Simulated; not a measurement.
# How long are the bonds of TiN₀.₈₁₂O₀.₁₈₈?

A rock-salt alloy, TiN₀.₈₁₂O₀.₁₈₈, in a cell of 64 atoms. Computed with PBE (a plane-wave cutoff of 420 eV and 2 × 2 × 2 k-points). The mixed sites were filled at random, and cell and atoms were relaxed.

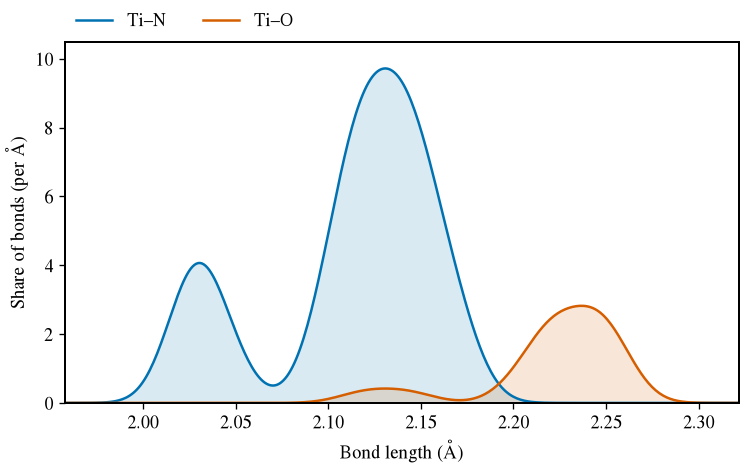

Ti–N bonds average 2.112 Å and Ti–O bonds 2.222 Å. That is a difference of 0.11 Å between atoms that share one kind of site, so the atoms round them have to move. The mean over all bonds is 2.133 Å, though only 22 % of them come within 0.01 Å of it. The curves are smoothed by 0.014 Å.

Cost of the run (cell relaxation, PBE, Ti16N13O3, 64 atoms, k-mesh 2×2×2, cutoff 420 eV): 5.7 min of wall time on 4 threads of Arm Neoverse V1, shared host.
